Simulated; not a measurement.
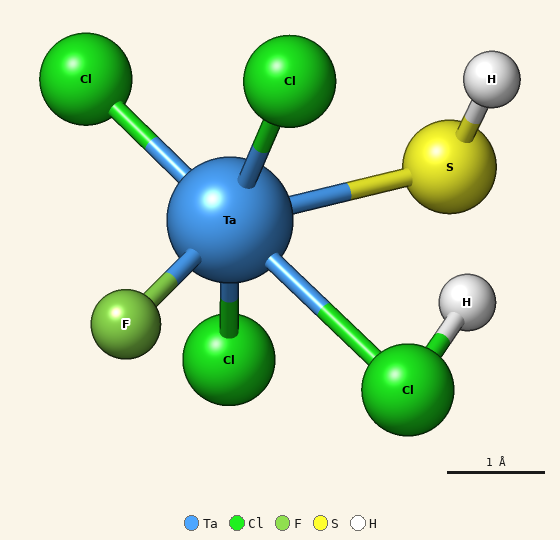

The input geometry (ball-and-stick view, seen at a tilt). Sticks mark near contacts. Bond lengths as drawn: Cl–H 1.46 Å, Cl–Ta 2.29 to 2.78 Å, F–Ta 1.88 Å, H–S 1.36 Å and S–Ta 2.56 Å.

Molecular dynamics, with input and output: TaH₂SCl₄F (part 1 of 3)

- system: TaH₂SCl₄F
- method: RKS PBE/def2-SVP

It belongs to a series of runs on one base structure; here: dynamics from the highest image of the converged band.

Input file:
```yaml
crystal:
  periodic: [false, false, false]
  atoms:
    - { symbol: Ta, position_ang: [-0.135547, 0.355792, 0.241801] }
    - { symbol: Cl, position_ang: [2.451882, -0.633511, 0.413206] }
    - { symbol: Cl, position_ang: [-0.304812, -0.16336, 2.516849] }
    - { symbol: Cl, position_ang: [0.537429, 1.171556, -1.838462] }
    - { symbol: Cl, position_ang: [-2.254337, 1.20825, 0.100252] }
    - { symbol: F, position_ang: [-0.357921, -1.419223, -0.333757] }
    - { symbol: S, position_ang: [1.380818, 2.281933, 0.987503] }
    - { symbol: H, position_ang: [1.303487, 2.11663, 2.339366] }
    - { symbol: H, position_ang: [2.395401, 0.78533, 0.748042] }
basis:
  gaussian: { orbitals: def2-SVP }
hamiltonian:
  xc: pbe
md:
  timestep: 0.5
  n_steps: 200
  ensemble: nve
  temperature: 300.0
  initial_velocities: maxwell_boltzmann
  seed: 4497
```

Machine: 4 threads of Arm Neoverse V1, 24 GiB of memory available, shared host.

Command:
```bash
dft run input.yaml --threads 4 --pin off --max-ram 5120MiB --backend cpu --events-out ev --progress --plain --runs-dir out
```

The program's output:
```
Engine: dft, aarch64-unknown-linux-gnu
Functional definition: PBE
  parameter kappa = 0.804
  parameter beta = 0.06672455060314922
  exchange = pbe_x(kappa = kappa, mu = beta*pi^2/3)
  correlation = pbe_c(beta = beta)
1553 factors; their error is unknown
mean field evaluation 1: about -65184.1914 eV, gradient 4.1e1 eV
mean field evaluation 2: about -65091.0439 eV, gradient 2.4e2 eV
mean field evaluation 4: about -65186.1721 eV, gradient 2.4e1 eV
mean field evaluation 8: about -65187.5176 eV, gradient 1.7e-1 eV
mean field evaluation 16: about -65187.4224 eV, gradient 2.3e-3 eV
mean field -65187.42243158 eV, -2395.5935887385 hartree, gradient 3.0e-5 eV, S^2 0.000000; 0 other end points of the search recorded, 0 dependent functions left out
the calculation of the forces begins
reference -65187.42249489 eV, -2395.5935910651 hartree; 54, 54 occupied and 92, 92 virtual orbitals, 1553 factors
md step     0: t =     0.00 fs  T =   300.0 K  F+E_penalty+E_count = -65187.42243158 eV  E_kin = 0.271446 eV  conserved = -65187.15098558 eV  (32 SCF iters)
these checks for a lower state are left out or cut short: starts, cluster_reference, orbital_swaps, neighbouring_geometries, increment
1553 factors; their error is unknown
mean field -65187.42143926 eV, -2395.5935522717 hartree, gradient 1.4e-5 eV, S^2 0.000000; 0 other end points of the search recorded, 0 dependent functions left out
the calculation of the forces begins
reference -65187.42150254 eV, -2395.5935545971 hartree; 54, 54 occupied and 92, 92 virtual orbitals, 1553 factors
md step     1: t =     0.50 fs  T =   298.9 K  F+E_penalty+E_count = -65187.42143926 eV  E_kin = 0.270472 eV  conserved = -65187.15096762 eV  (33 SCF iters)
[... from here on the SCF iterations and repeated set-up lines of each step are left out, up to the last step ...]
md step     2: t =     1.00 fs  T =   295.5 K  F+E_penalty+E_count = -65187.41832191 eV  E_kin = 0.267392 eV  conserved = -65187.15092996 eV  (33 SCF iters)
md step     3: t =     1.50 fs  T =   290.4 K  F+E_penalty+E_count = -65187.41364937 eV  E_kin = 0.262767 eV  conserved = -65187.15088191 eV  (33 SCF iters)
md step     4: t =     2.00 fs  T =   284.4 K  F+E_penalty+E_count = -65187.40816334 eV  E_kin = 0.257330 eV  conserved = -65187.15083330 eV  (33 SCF iters)
md step     5: t =     2.50 fs  T =   278.3 K  F+E_penalty+E_count = -65187.40262177 eV  E_kin = 0.251829 eV  conserved = -65187.15079264 eV  (33 SCF iters)
md step     6: t =     3.00 fs  T =   272.9 K  F+E_penalty+E_count = -65187.39766264 eV  E_kin = 0.246896 eV  conserved = -65187.15076644 eV  (33 SCF iters)
md step     7: t =     3.50 fs  T =   268.5 K  F+E_penalty+E_count = -65187.39370188 eV  E_kin = 0.242944 eV  conserved = -65187.15075750 eV  (33 SCF iters)
md step     8: t =     4.00 fs  T =   265.4 K  F+E_penalty+E_count = -65187.39087829 eV  E_kin = 0.240111 eV  conserved = -65187.15076712 eV  (33 SCF iters)
md step     9: t =     4.50 fs  T =   263.3 K  F+E_penalty+E_count = -65187.38903957 eV  E_kin = 0.238247 eV  conserved = -65187.15079270 eV  (33 SCF iters)
md step    10: t =     5.00 fs  T =   261.9 K  F+E_penalty+E_count = -65187.38777863 eV  E_kin = 0.236949 eV  conserved = -65187.15082973 eV  (32 SCF iters)
md step    11: t =     5.50 fs  T =   260.4 K  F+E_penalty+E_count = -65187.38651110 eV  E_kin = 0.235640 eV  conserved = -65187.15087068 eV  (33 SCF iters)
md step    12: t =     6.00 fs  T =   258.3 K  F+E_penalty+E_count = -65187.38459482 eV  E_kin = 0.233688 eV  conserved = -65187.15090686 eV  (33 SCF iters)
md step    13: t =     6.50 fs  T =   254.8 K  F+E_penalty+E_count = -65187.38147418 eV  E_kin = 0.230546 eV  conserved = -65187.15092850 eV  (33 SCF iters)
md step    14: t =     7.00 fs  T =   249.7 K  F+E_penalty+E_count = -65187.37683112 eV  E_kin = 0.225903 eV  conserved = -65187.15092814 eV  (33 SCF iters)
md step    15: t =     7.50 fs  T =   242.9 K  F+E_penalty+E_count = -65187.37070253 eV  E_kin = 0.219801 eV  conserved = -65187.15090174 eV  (33 SCF iters)
md step    16: t =     8.00 fs  T =   235.0 K  F+E_penalty+E_count = -65187.36352882 eV  E_kin = 0.212676 eV  conserved = -65187.15085313 eV  (33 SCF iters)
md step    17: t =     8.50 fs  T =   226.9 K  F+E_penalty+E_count = -65187.35609245 eV  E_kin = 0.205299 eV  conserved = -65187.15079333 eV  (33 SCF iters)
md step    18: t =     9.00 fs  T =   219.5 K  F+E_penalty+E_count = -65187.34934377 eV  E_kin = 0.198606 eV  conserved = -65187.15073825 eV  (34 SCF iters)
md step    19: t =     9.50 fs  T =   213.8 K  F+E_penalty+E_count = -65187.34415008 eV  E_kin = 0.193446 eV  conserved = -65187.15070449 eV  (34 SCF iters)
md step    20: t =    10.00 fs  T =   210.4 K  F+E_penalty+E_count = -65187.34104248 eV  E_kin = 0.190340 eV  conserved = -65187.15070233 eV  (33 SCF iters)
md step    21: t =    10.50 fs  T =   209.2 K  F+E_penalty+E_count = -65187.34005525 eV  E_kin = 0.189323 eV  conserved = -65187.15073230 eV  (33 SCF iters)
md step    22: t =    11.00 fs  T =   209.9 K  F+E_penalty+E_count = -65187.34071877 eV  E_kin = 0.189934 eV  conserved = -65187.15078476 eV  (34 SCF iters)
md step    23: t =    11.50 fs  T =   211.5 K  F+E_penalty+E_count = -65187.34220919 eV  E_kin = 0.191366 eV  conserved = -65187.15084315 eV  (34 SCF iters)
md step    24: t =    12.00 fs  T =   213.0 K  F+E_penalty+E_count = -65187.34359814 eV  E_kin = 0.192707 eV  conserved = -65187.15089159 eV  (34 SCF iters)
md step    25: t =    12.50 fs  T =   213.5 K  F+E_penalty+E_count = -65187.34410631 eV  E_kin = 0.193188 eV  conserved = -65187.15091860 eV  (34 SCF iters)
md step    26: t =    13.00 fs  T =   212.6 K  F+E_penalty+E_count = -65187.34328615 eV  E_kin = 0.192366 eV  conserved = -65187.15091973 eV  (34 SCF iters)
md step    27: t =    13.50 fs  T =   210.2 K  F+E_penalty+E_count = -65187.34109281 eV  E_kin = 0.190195 eV  conserved = -65187.15089801 eV  (34 SCF iters)
md step    28: t =    14.00 fs  T =   206.7 K  F+E_penalty+E_count = -65187.33784508 eV  E_kin = 0.186984 eV  conserved = -65187.15086081 eV  (34 SCF iters)
md step    29: t =    14.50 fs  T =   202.6 K  F+E_penalty+E_count = -65187.33411212 eV  E_kin = 0.183294 eV  conserved = -65187.15081766 eV  (34 SCF iters)
md step    30: t =    15.00 fs  T =   198.7 K  F+E_penalty+E_count = -65187.33056524 eV  E_kin = 0.179788 eV  conserved = -65187.15077772 eV  (34 SCF iters)
md step    31: t =    15.50 fs  T =   195.7 K  F+E_penalty+E_count = -65187.32783171 eV  E_kin = 0.177083 eV  conserved = -65187.15074841 eV  (33 SCF iters)
md step    32: t =    16.00 fs  T =   194.1 K  F+E_penalty+E_count = -65187.32637405 eV  E_kin = 0.175639 eV  conserved = -65187.15073479 eV  (33 SCF iters)
md step    33: t =    16.50 fs  T =   194.1 K  F+E_penalty+E_count = -65187.32640745 eV  E_kin = 0.175668 eV  conserved = -65187.15073919 eV  (33 SCF iters)
md step    34: t =    17.00 fs  T =   195.7 K  F+E_penalty+E_count = -65187.32786084 eV  E_kin = 0.177100 eV  conserved = -65187.15076132 eV  (33 SCF iters)
md step    35: t =    17.50 fs  T =   198.5 K  F+E_penalty+E_count = -65187.33038269 eV  E_kin = 0.179585 eV  conserved = -65187.15079803 eV  (33 SCF iters)
md step    36: t =    18.00 fs  T =   201.8 K  F+E_penalty+E_count = -65187.33339208 eV  E_kin = 0.182549 eV  conserved = -65187.15084353 eV  (33 SCF iters)
md step    37: t =    18.50 fs  T =   204.8 K  F+E_penalty+E_count = -65187.33617232 eV  E_kin = 0.185283 eV  conserved = -65187.15088976 eV  (33 SCF iters)
md step    38: t =    19.00 fs  T =   206.8 K  F+E_penalty+E_count = -65187.33800070 eV  E_kin = 0.187073 eV  conserved = -65187.15092728 eV  (33 SCF iters)
md step    39: t =    19.50 fs  T =   207.1 K  F+E_penalty+E_count = -65187.33829899 eV  E_kin = 0.187352 eV  conserved = -65187.15094692 eV  (34 SCF iters)
md step    40: t =    20.00 fs  T =   205.4 K  F+E_penalty+E_count = -65187.33677743 eV  E_kin = 0.185835 eV  conserved = -65187.15094193 eV  (33 SCF iters)
md step    41: t =    20.50 fs  T =   201.8 K  F+E_penalty+E_count = -65187.33353509 eV  E_kin = 0.182624 eV  conserved = -65187.15091107 eV  (34 SCF iters)
md step    42: t =    21.00 fs  T =   197.0 K  F+E_penalty+E_count = -65187.32907448 eV  E_kin = 0.178214 eV  conserved = -65187.15086023 eV  (33 SCF iters)
md step    43: t =    21.50 fs  T =   191.6 K  F+E_penalty+E_count = -65187.32420417 eV  E_kin = 0.173402 eV  conserved = -65187.15080253 eV  (33 SCF iters)
md step    44: t =    22.00 fs  T =   186.9 K  F+E_penalty+E_count = -65187.31983413 eV  E_kin = 0.169080 eV  conserved = -65187.15075431 eV  (33 SCF iters)
md step    45: t =    22.50 fs  T =   183.4 K  F+E_penalty+E_count = -65187.31671787 eV  E_kin = 0.165987 eV  conserved = -65187.15073080 eV  (33 SCF iters)
md step    46: t =    23.00 fs  T =   181.8 K  F+E_penalty+E_count = -65187.31522223 eV  E_kin = 0.164483 eV  conserved = -65187.15073914 eV  (33 SCF iters)
md step    47: t =    23.50 fs  T =   181.7 K  F+E_penalty+E_count = -65187.31521564 eV  E_kin = 0.164439 eV  conserved = -65187.15077623 eV  (34 SCF iters)
md step    48: t =    24.00 fs  T =   182.7 K  F+E_penalty+E_count = -65187.31611633 eV  E_kin = 0.165287 eV  conserved = -65187.15082973 eV  (34 SCF iters)
md step    49: t =    24.50 fs  T =   183.7 K  F+E_penalty+E_count = -65187.31708208 eV  E_kin = 0.166199 eV  conserved = -65187.15088282 eV  (34 SCF iters)
md step    50: t =    25.00 fs  T =   183.8 K  F+E_penalty+E_count = -65187.31726767 eV  E_kin = 0.166347 eV  conserved = -65187.15092082 eV  (34 SCF iters)
md step    51: t =    25.50 fs  T =   182.5 K  F+E_penalty+E_count = -65187.31605726 eV  E_kin = 0.165123 eV  conserved = -65187.15093473 eV  (34 SCF iters)
md step    52: t =    26.00 fs  T =   179.4 K  F+E_penalty+E_count = -65187.31320708 eV  E_kin = 0.162284 eV  conserved = -65187.15092325 eV  (34 SCF iters)
md step    53: t =    26.50 fs  T =   174.6 K  F+E_penalty+E_count = -65187.30887246 eV  E_kin = 0.157981 eV  conserved = -65187.15089132 eV  (34 SCF iters)
md step    54: t =    27.00 fs  T =   168.8 K  F+E_penalty+E_count = -65187.30353608 eV  E_kin = 0.152689 eV  conserved = -65187.15084733 eV  (34 SCF iters)
md step    55: t =    27.50 fs  T =   162.5 K  F+E_penalty+E_count = -65187.29787655 eV  E_kin = 0.147075 eV  conserved = -65187.15080106 eV  (34 SCF iters)
md step    56: t =    28.00 fs  T =   156.8 K  F+E_penalty+E_count = -65187.29261587 eV  E_kin = 0.141855 eV  conserved = -65187.15076113 eV  (34 SCF iters)
md step    57: t =    28.50 fs  T =   152.1 K  F+E_penalty+E_count = -65187.28838022 eV  E_kin = 0.137646 eV  conserved = -65187.15073433 eV  (33 SCF iters)
md step    58: t =    29.00 fs  T =   149.1 K  F+E_penalty+E_count = -65187.28559163 eV  E_kin = 0.134867 eV  conserved = -65187.15072467 eV  (33 SCF iters)
md step    59: t =    29.50 fs  T =   147.7 K  F+E_penalty+E_count = -65187.28440181 eV  E_kin = 0.133668 eV  conserved = -65187.15073332 eV  (33 SCF iters)
md step    60: t =    30.00 fs  T =   148.0 K  F+E_penalty+E_count = -65187.28467119 eV  E_kin = 0.133912 eV  conserved = -65187.15075893 eV  (32 SCF iters)
md step    61: t =    30.50 fs  T =   149.4 K  F+E_penalty+E_count = -65187.28599264 eV  E_kin = 0.135196 eV  conserved = -65187.15079709 eV  (33 SCF iters)
md step    62: t =    31.00 fs  T =   151.3 K  F+E_penalty+E_count = -65187.28776128 eV  E_kin = 0.136920 eV  conserved = -65187.15084141 eV  (33 SCF iters)
md step    63: t =    31.50 fs  T =   153.0 K  F+E_penalty+E_count = -65187.28928310 eV  E_kin = 0.138400 eV  conserved = -65187.15088291 eV  (33 SCF iters)
md step    64: t =    32.00 fs  T =   153.6 K  F+E_penalty+E_count = -65187.28991655 eV  E_kin = 0.139004 eV  conserved = -65187.15091207 eV  (33 SCF iters)
md step    65: t =    32.50 fs  T =   152.9 K  F+E_penalty+E_count = -65187.28922385 eV  E_kin = 0.138304 eV  conserved = -65187.15092028 eV  (33 SCF iters)
md step    66: t =    33.00 fs  T =   150.5 K  F+E_penalty+E_count = -65187.28710208 eV  E_kin = 0.136199 eV  conserved = -65187.15090287 eV  (33 SCF iters)
md step    67: t =    33.50 fs  T =   147.0 K  F+E_penalty+E_count = -65187.28385163 eV  E_kin = 0.132990 eV  conserved = -65187.15086140 eV  (33 SCF iters)
md step    68: t =    34.00 fs  T =   142.9 K  F+E_penalty+E_count = -65187.28014499 eV  E_kin = 0.129340 eV  conserved = -65187.15080530 eV  (33 SCF iters)
md step    69: t =    34.50 fs  T =   139.4 K  F+E_penalty+E_count = -65187.27687763 eV  E_kin = 0.126129 eV  conserved = -65187.15074911 eV  (33 SCF iters)
md step    70: t =    35.00 fs  T =   137.3 K  F+E_penalty+E_count = -65187.27493105 eV  E_kin = 0.124220 eV  conserved = -65187.15071079 eV  (33 SCF iters)
md step    71: t =    35.50 fs  T =   137.3 K  F+E_penalty+E_count = -65187.27490722 eV  E_kin = 0.124205 eV  conserved = -65187.15070234 eV  (34 SCF iters)
md step    72: t =    36.00 fs  T =   139.5 K  F+E_penalty+E_count = -65187.27693848 eV  E_kin = 0.126212 eV  conserved = -65187.15072691 eV  (34 SCF iters)
md step    73: t =    36.50 fs  T =   143.5 K  F+E_penalty+E_count = -65187.28063989 eV  E_kin = 0.129863 eV  conserved = -65187.15077679 eV  (34 SCF iters)
md step    74: t =    37.00 fs  T =   148.5 K  F+E_penalty+E_count = -65187.28522727 eV  E_kin = 0.134391 eV  conserved = -65187.15083620 eV  (34 SCF iters)
md step    75: t =    37.50 fs  T =   153.5 K  F+E_penalty+E_count = -65187.28975535 eV  E_kin = 0.138867 eV  conserved = -65187.15088882 eV  (33 SCF iters)
md step    76: t =    38.00 fs  T =   157.4 K  F+E_penalty+E_count = -65187.29338135 eV  E_kin = 0.142460 eV  conserved = -65187.15092111 eV  (34 SCF iters)
md step    77: t =    38.50 fs  T =   159.9 K  F+E_penalty+E_count = -65187.29557442 eV  E_kin = 0.144647 eV  conserved = -65187.15092710 eV  (33 SCF iters)
md step    78: t =    39.00 fs  T =   160.6 K  F+E_penalty+E_count = -65187.29621336 eV  E_kin = 0.145305 eV  conserved = -65187.15090827 eV  (34 SCF iters)
md step    79: t =    39.50 fs  T =   159.9 K  F+E_penalty+E_count = -65187.29556906 eV  E_kin = 0.144697 eV  conserved = -65187.15087164 eV  (34 SCF iters)
md step    80: t =    40.00 fs  T =   158.5 K  F+E_penalty+E_count = -65187.29419991 eV  E_kin = 0.143373 eV  conserved = -65187.15082690 eV  (32 SCF iters)
md step    81: t =    40.50 fs  T =   157.0 K  F+E_penalty+E_count = -65187.29280238 eV  E_kin = 0.142019 eV  conserved = -65187.15078352 eV  (33 SCF iters)
md step    82: t =    41.00 fs  T =   156.2 K  F+E_penalty+E_count = -65187.29205741 eV  E_kin = 0.141308 eV  conserved = -65187.15074973 eV  (33 SCF iters)
md step    83: t =    41.50 fs  T =   156.7 K  F+E_penalty+E_count = -65187.29249836 eV  E_kin = 0.141767 eV  conserved = -65187.15073129 eV  (34 SCF iters)
md step    84: t =    42.00 fs  T =   158.8 K  F+E_penalty+E_count = -65187.29441751 eV  E_kin = 0.143686 eV  conserved = -65187.15073103 eV  (33 SCF iters)
md step    85: t =    42.50 fs  T =   162.5 K  F+E_penalty+E_count = -65187.29781797 eV  E_kin = 0.147069 eV  conserved = -65187.15074935 eV  (32 SCF iters)
md step    86: t =    43.00 fs  T =   167.6 K  F+E_penalty+E_count = -65187.30241081 eV  E_kin = 0.151628 eV  conserved = -65187.15078318 eV  (33 SCF iters)
md step    87: t =    43.50 fs  T =   173.3 K  F+E_penalty+E_count = -65187.30766066 eV  E_kin = 0.156833 eV  conserved = -65187.15082721 eV  (33 SCF iters)
md step    88: t =    44.00 fs  T =   179.0 K  F+E_penalty+E_count = -65187.31287368 eV  E_kin = 0.162000 eV  conserved = -65187.15087371 eV  (34 SCF iters)
md step    89: t =    44.50 fs  T =   183.9 K  F+E_penalty+E_count = -65187.31732358 eV  E_kin = 0.166410 eV  conserved = -65187.15091324 eV  (33 SCF iters)
md step    90: t =    45.00 fs  T =   187.3 K  F+E_penalty+E_count = -65187.32040146 eV  E_kin = 0.169465 eV  conserved = -65187.15093631 eV  (34 SCF iters)
md step    91: t =    45.50 fs  T =   188.8 K  F+E_penalty+E_count = -65187.32176417 eV  E_kin = 0.170829 eV  conserved = -65187.15093565 eV  (34 SCF iters)
md step    92: t =    46.00 fs  T =   188.5 K  F+E_penalty+E_count = -65187.32144468 eV  E_kin = 0.170536 eV  conserved = -65187.15090890 eV  (34 SCF iters)
md step    93: t =    46.50 fs  T =   186.8 K  F+E_penalty+E_count = -65187.31988330 eV  E_kin = 0.169022 eV  conserved = -65187.15086082 eV  (34 SCF iters)
md step    94: t =    47.00 fs  T =   184.6 K  F+E_penalty+E_count = -65187.31784871 eV  E_kin = 0.167045 eV  conserved = -65187.15080353 eV  (34 SCF iters)
md step    95: t =    47.50 fs  T =   182.9 K  F+E_penalty+E_count = -65187.31624749 eV  E_kin = 0.165494 eV  conserved = -65187.15075334 eV  (33 SCF iters)
md step    96: t =    48.00 fs  T =   182.5 K  F+E_penalty+E_count = -65187.31586692 eV  E_kin = 0.165141 eV  conserved = -65187.15072602 eV  (33 SCF iters)
md step    97: t =    48.50 fs  T =   183.9 K  F+E_penalty+E_count = -65187.31713176 eV  E_kin = 0.166401 eV  conserved = -65187.15073099 eV  (33 SCF iters)
md step    98: t =    49.00 fs  T =   187.0 K  F+E_penalty+E_count = -65187.31996432 eV  E_kin = 0.169198 eV  conserved = -65187.15076680 eV  (33 SCF iters)
md step    99: t =    49.50 fs  T =   191.2 K  F+E_penalty+E_count = -65187.32380585 eV  E_kin = 0.172984 eV  conserved = -65187.15082212 eV  (33 SCF iters)
md step   100: t =    50.00 fs  T =   195.5 K  F+E_penalty+E_count = -65187.32778932 eV  E_kin = 0.176909 eV  conserved = -65187.15088002 eV  (32 SCF iters)
md step   101: t =    50.50 fs  T =   199.0 K  F+E_penalty+E_count = -65187.33099790 eV  E_kin = 0.180073 eV  conserved = -65187.15092491 eV  (34 SCF iters)
md step   102: t =    51.00 fs  T =   200.9 K  F+E_penalty+E_count = -65187.33271320 eV  E_kin = 0.181767 eV  conserved = -65187.15094615 eV  (33 SCF iters)
md step   103: t =    51.50 fs  T =   200.7 K  F+E_penalty+E_count = -65187.33258230 eV  E_kin = 0.181641 eV  conserved = -65187.15094087 eV  (34 SCF iters)
md step   104: t =    52.00 fs  T =   198.7 K  F+E_penalty+E_count = -65187.33066754 eV  E_kin = 0.179754 eV  conserved = -65187.15091318 eV  (33 SCF iters)
md step   105: t =    52.50 fs  T =   195.1 K  F+E_penalty+E_count = -65187.32738918 eV  E_kin = 0.176518 eV  conserved = -65187.15087092 eV  (33 SCF iters)
md step   106: t =    53.00 fs  T =   190.7 K  F+E_penalty+E_count = -65187.32339999 eV  E_kin = 0.172576 eV  conserved = -65187.15082439 eV  (33 SCF iters)
```

Run time: the PBE/def2-SVP dynamics run behind this (9 atoms in its input) took 9.7 min of wall time on 4 threads of Arm Neoverse V1. The machine was shared with other jobs. The program was a development build.
